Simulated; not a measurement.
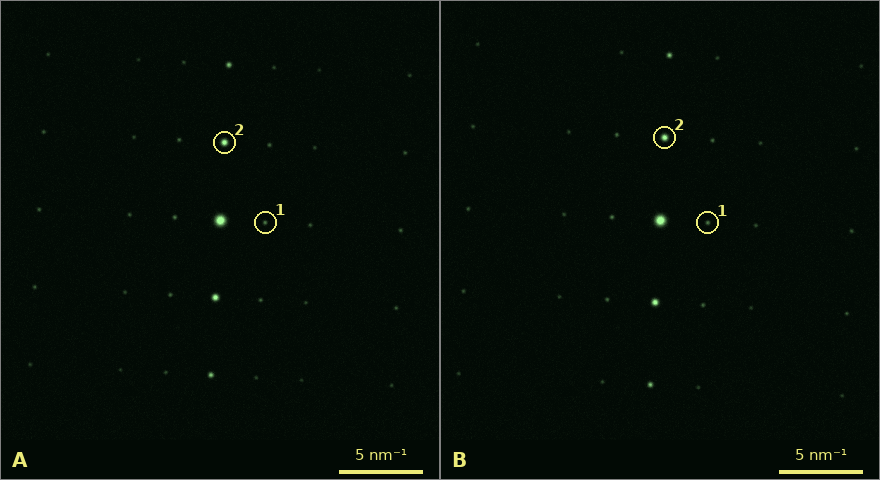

Kinematic electron diffraction patterns (200 kV, B = 0.5 Å², same scale) along [101] of the run's own cell, for the start and the end of one relaxation of Tl3As2 with the program, DFT PBE, scalar-relativistic, plane waves, PAW. k mesh 12×12×12. The start is a generated model structure, and the relaxation ends in the nearest stationary point of its symmetry, not necessarily the ground state. Spot 1 is 0 -1 0 and spot 2 is 1 0 -1 in both.

Start structure:

```
Tl As
1.0
     2.01154    1.16137    9.32452
    -2.01154    1.16137    9.32452
     0.00000   -2.32273    9.32452
Tl As
3 2
Direct
  0.00000 0.00000 0.00000
  0.20950 0.20950 0.20950
  0.79050 0.79050 0.79050
  0.40000 0.40000 0.40000
  0.60000 0.60000 0.60000
```

> Which pattern belongs to the start structure, and which to the relaxed one?

B is the start: its cell gives d(1) = 3.457 Å, d(2) = 2.012 Å and an angle of 90.0°. A is the relaxed structure, with d(1) = 3.667 Å (+6.1 %), d(2) = 2.137 Å (+6.3 %) and 90.0°.

> Summarise the relaxation behind the change.

The volume changed by +7.3 % to 28.05 Å³ an atom; with the mean shift removed, the atoms moved by up to 0.06 Å relative to the cell; the space group stayed R-3m (No. 166); the free energy fell by 35 meV an atom. Relaxed cell: a = 9.199 Å, b = 9.199 Å, c = 9.199 Å, α = 26.87°, β = 26.87°, γ = 26.87°.

Time and hardware: the PBE cell relaxation behind this (5 atoms in its input) took 6.7 min (wall time) on one thread of Arm Neoverse V2, with a peak memory of 0.94 GiB. The command was `dft run input.yaml --threads 1 --pin off --max-ram 2560MiB --backend cpu --events-out ev --progress --plain --runs-dir out`. The host was shared, so the time is rough. The program was a development build.
